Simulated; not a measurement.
System: MoS₂, space group R3m (No. 160) (cell built by us, not taken from a database).

Input file:
```
crystal:
  lattice:
    - [1.587590499, 0.9165958019, 6.1939483847]
    - [-1.587590499, 0.9165958019, 6.1939483847]
    - [0.0, -1.8331916039, 6.1939483847]
  atoms:
    - { symbol: Mo, position: [-1.45966e-05, -1.45966e-05, -1.45966e-05] }
    - { symbol: S, position: [0.4170014267, 0.4170014267, 0.4170014267] }
    - { symbol: S, position: [0.2496798367, 0.2496798367, 0.2496798367] }
kpoints:
  mp_grid: { grid: [8, 8, 8] }
hamiltonian:
  xc: r2scan
scf:
  occupations: { method: fixed }
dielectric: {}
```

Launched with:
```bash
dft run input.yaml --threads 2 --pin off --max-ram 2211MiB --backend cpu --events-out ev --progress --plain --runs-dir out
```

Method: Born effective charges by linear response at the zone centre, in units of the proton charge, Cartesian axes of the given cell; DFT, r2SCAN, plane waves, PAW. Level: r2SCAN, no spin polarisation.

- periodic directions: 3
- potentials: PAW
- wave cutoff: 500 eV
- k mesh: 8×8×8

Predict the mean Born effective charge of each atom. The cases: Mo; S 1; S 2.

The largest in size is that of Mo, −0.74 e, and the charges add up to 0.00 e. Mo is the most anisotropic: its diagonal components run from −0.85 to −0.52 e.

```csv
atom,mean Born effective charge (e),Born charge xx (e),Born charge zz (e)
Mo,-0.74,-0.855,-0.519
S 1,0.35,0.419,0.224
S 2,0.39,0.435,0.295
```

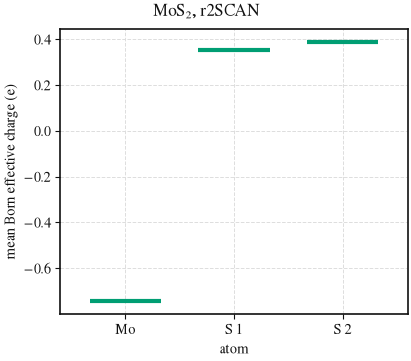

Run time: the run behind this (3 atoms in its input) took 4.5 min (wall time) on 2 threads of Arm Neoverse V1, with a peak memory of 2.1 GiB. The host was shared with other jobs. The program was a development build.
